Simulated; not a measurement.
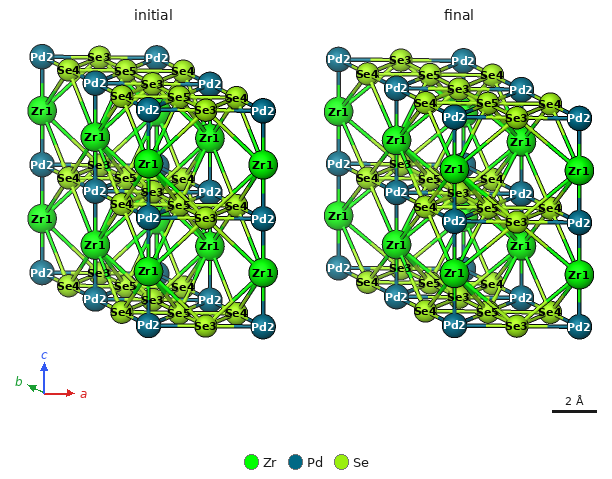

The structure of a crystal of ZrPdSe$_{3}$ (a generated structure, set up in P6/mmm) (coarse preliminary run) before (left) and after (right) a relaxation, at one scale.

The picture is a ball-and-stick view of the cell of the calculation, repeated 1 × 2 × 2 with one cell outlined, seen from a free direction.

Level of theory: DFT PBE, scalar-relativistic, plane waves, PAW.

The input:
```yaml
crystal:
  lattice:
    - [5.23133407, 0.0, 0.0]
    - [-2.61566704, 4.5304682, 0.0]
    - [0.0, 0.0, 5.09536471]
  atoms:
    - { symbol: Zr, position: [0.0, 0.0, 0.5] }
    - { symbol: Pd, position: [0.0, 0.0, 0.0] }
    - { symbol: Se, position: [0.5, 0.0, 0.0] }
    - { symbol: Se, position: [0.0, 0.5, 0.0] }
    - { symbol: Se, position: [0.5, 0.5, 0.0] }
basis:
  ecutwfc: 420
kpoints:
  mp_grid: { grid: [6, 6, 4] }
hamiltonian:
  xc: pbe
scf:
  occupations: { method: gaussian, width: 0.1 }
  lower_state_search: "off"
output:
  forces: true
  stress: true
  eigenvalues: true
relax:
  adjacent_minimum: "off"
  f_tol: 0.04
  max_steps: 70
  cell: { stress_tol: 0.4 }
```

Run as
```bash
dft run input.yaml --threads 1 --pin off --max-ram 2560MiB --backend cpu --events-out ev --progress --plain --runs-dir out
```

### What changed between the two?

After 3 accepted moves (4 points after the start) the energy has fallen by 207 meV per atom. All forces vanish by symmetry, so only the cell relaxes. Pressure: 11.57 GPa at the start and 0.28 GPa at the end. At 1 point the geometry stayed and the basis and grid were re-selected for the new cell (energy shift of 0.8 meV per atom at most each time). The atoms keep their places relative to the cell (all moves are under 0.005 Å). The drawn cell changes as follows: a = b 5.231 → 5.700 Å (+9.0 %), c 5.095 → 4.918 Å (−3.5 %); the volume changes by +14.6 %. Some distances before and after: Pd2–Se3 2.616 → 2.850 Å, Se3–Se4 2.616 → 2.850 Å, Zr1–Se3 3.651 → 3.764 Å, Zr1–Pd2 2.548 → 2.459 Å. The space group stays P6/mmm (No. 191). Cost: 43 s on 1 thread of Arm Neoverse V1, with other jobs on the host, peak memory 0.47 GiB.
